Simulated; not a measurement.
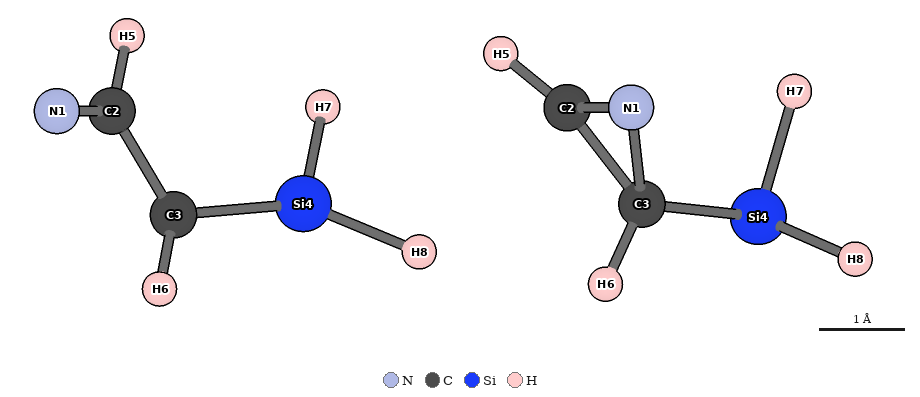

Two geometries of C$_{2}$H$_{4}$NSi (charge −1), drawn at one scale. One is the start of a relaxation, the other its converged end. The picture is a ball-and-stick view, seen at a tilt.

Method: RKS PBE0-D4/def2-TZVPD. (force threshold 0.005 eV/Å; at most 200 steps)

Which geometry has the lower energy?

The right one is the relaxed one. Over 33 accepted moves (36 points after the start) the energy falls by 58.7 kJ/mol. Largest force component: 1.2 eV/Å at the start, 0.0014 eV/Å at the end. The line search rejected the trial steps at points 22, 24, 26 of the run. The largest move after the best rigid fit is that of N1, 1.38 Å. By element the largest moves are N 1.38 Å, H 1.04 Å, Si 0.40 Å, C 0.26 Å. Some distances before and after: N1–C3 2.398 → 1.614 Å, C3–Si4 1.762 → 1.924 Å, C2–C3 1.509 → 1.444 Å, Si4–H7 1.478 → 1.536 Å. Bond angles that change, for instance: N1–C2–C3 122.5° → 73.3°, C3–C2–H5 111.2° → 149.3°, C3–Si4–H8 136.1° → 98.4°.

Cost: the PBE0-D4/def2-TZVPD relaxation behind this (8 atoms in its input) took 2 min of wall time on 2 threads of Arm Neoverse V2. The command was `dft run in.yaml --threads 2 --pin off --events-out ev --progress --plain --max-ram 4352MiB`. The host was shared, and the program was a development build.
